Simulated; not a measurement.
# GeS2 monolayer (2H): optical mode 2 E' against strain, fitted and tested on a withheld row

System: GeS2 monolayer (2H), 1 Ge and 2 S in the cell. From the study “GeS2 monolayer (2H): modes against biaxial strain in the plane of the sheet”.

Method: DFT PBE, scalar-relativistic, plane waves, PAW; PAW set soft_1. Settings shared by all rows: cutoff 420 eV, 15×15×1 k-mesh. These are harmonic frequencies at zero temperature: anharmonic shifts, linewidths and thermal expansion are left out. The starting cell was built on a prototype and not taken from a measurement. Only the zone centre was solved, so an instability at another wavevector cannot show here.

Optical modes are counted from below at rest and tracked from member to member by their patterns, and modes that stay within 0.3 cm⁻¹ of each other stand once; labels, where given, are those at rest; imaginary frequencies occur in the series; the cell is clamped and the atoms are relaxed; all runs use 15×15×1 k points and Methfessel-Paxton smearing of 0.2 eV.

Computed values, one withheld:

```csv
strain (%),optical mode 2 E' (cm⁻¹)
-3,193.50
-2,188.42
-1,182.77
0,176.56
1,169.65
2,161.94
3,154.57
4,?
5,143.82
```

**Question.** Fit the rows given and predict the optical mode 2 E' at strain = 4 %.

**Law.** A mode that keeps its pattern shifts smoothly with strain, linearly at first; a cubic holds the slope and its change. In symbols, ω = c0 + c1 x + c2 x² + c3 x³, x in %, with optical mode 2 E' in cm⁻¹.

**Fit.** Least squares on 8 rows gives c0 = 176.346, c1 = -6.9819, c2 = -0.24632 and c3 = 0.067395.

```csv
strain (%),computed,fit,computed − fit
-3,193.50,193.255,0.245
-2,188.42,188.785,-0.365
-1,182.77,183.014,-0.244
0,176.56,176.346,0.214
1,169.65,169.185,0.465
2,161.94,161.936,0.004
3,154.57,155.003,-0.433
5,143.82,143.703,0.117
```

At zero strain the mode shifts by -6.98 cm⁻¹, or -3.96 %, for each percent of strain.

**Prediction.** At strain = 4 % the law predicts 148.791 cm⁻¹. The computed value is 148.66 cm⁻¹, 0.131 below the prediction (0.1 % of it). The row lies between fitted rows, so this is an interpolation. The miss is smaller than the rms residual of the fit, 0.299.

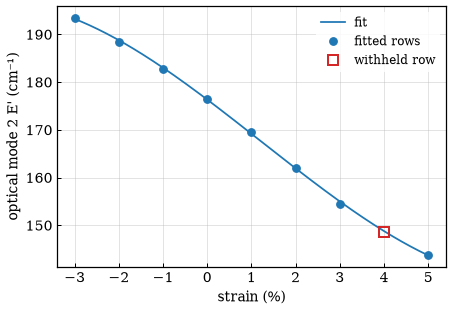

The rows, the fitted law and the withheld row.

Measured cost of this study's runs, whether or not they are used above (PBE, GeS2, 3 atoms, k-mesh 15×15×1, cutoff 420 eV), all on 4 threads of Arm Neoverse V1, shared host:

| run | runs | wall time |
| --- | --- | --- |
| cell relaxation | 2 | 23 to 31 s each |
| DFPT phonons | 9 | 41 to 59 s each |
| relaxation of atoms | 8 | 13 to 16 s each |

[Logs are printed without paths, hosts, clocks, repeated set-up lines and the standing remarks that a program may print on its own settings, such as how far it seeks lower states.]

[Hosts, paths, dates, database ids (printed as entryN), source tags and the programs' standing remarks are cut or masked in the printed files.]
